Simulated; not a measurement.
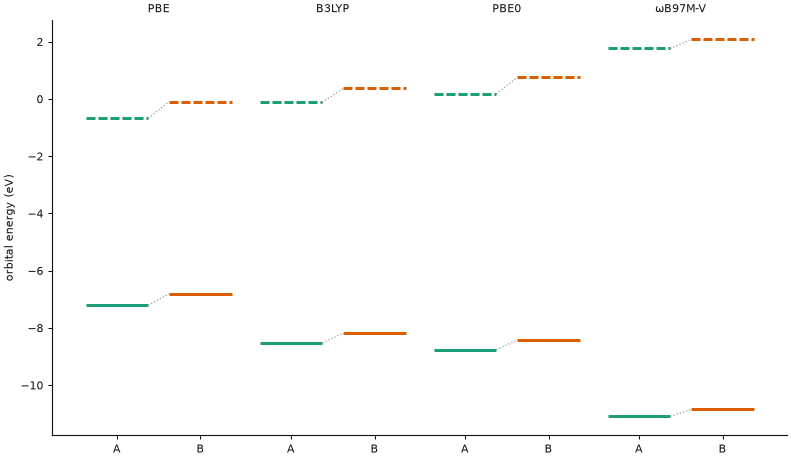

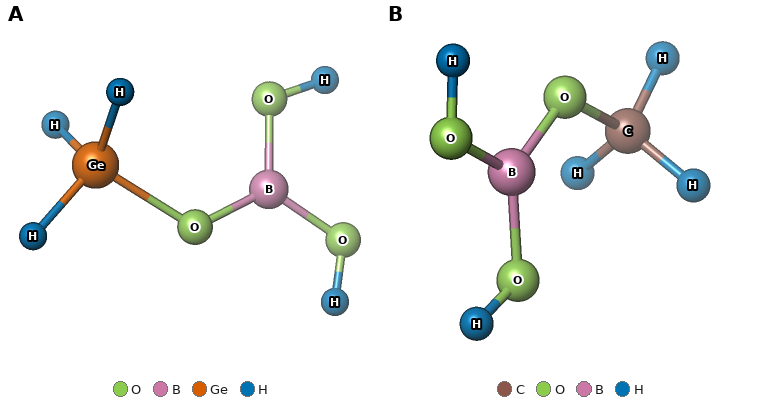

One change: A, BGeH₅O₃ (SMILES OB(O)[O][GeH3]), becomes B, CH₅BO₃ (SMILES COB(O)O). GeH₃ on O is replaced by CH₃. HOMO (solid) and LUMO (dashed) computed in def2-TZVPP at PBE0-D4/def2-TZVP geometries, both minima by their frequencies, gas phase. Empty levels above zero depend strongly on the basis.

> What does the change do to HOMO and LUMO?

PBE: the HOMO rises by 0.41 eV, the LUMO rises by 0.59 eV, and the separation goes from 6.53 to 6.71 eV. B3LYP: the HOMO rises by 0.34 eV, the LUMO rises by 0.48 eV, and the separation goes from 8.40 to 8.55 eV. PBE0: the HOMO rises by 0.33 eV, the LUMO rises by 0.57 eV, and the separation goes from 8.94 to 9.17 eV. ωB97M-V: the HOMO rises by 0.25 eV, the LUMO rises by 0.32 eV, and the separation goes from 12.85 to 12.93 eV.

> Do the functionals agree on the effect?

They agree on the direction for both levels; the HOMO shift lies between 0.25 and 0.41 eV and the LUMO shift between 0.32 and 0.59 eV, while the separations themselves differ by up to 6.3 eV between functionals.

Caveats: one conformer of each flexible molecule.
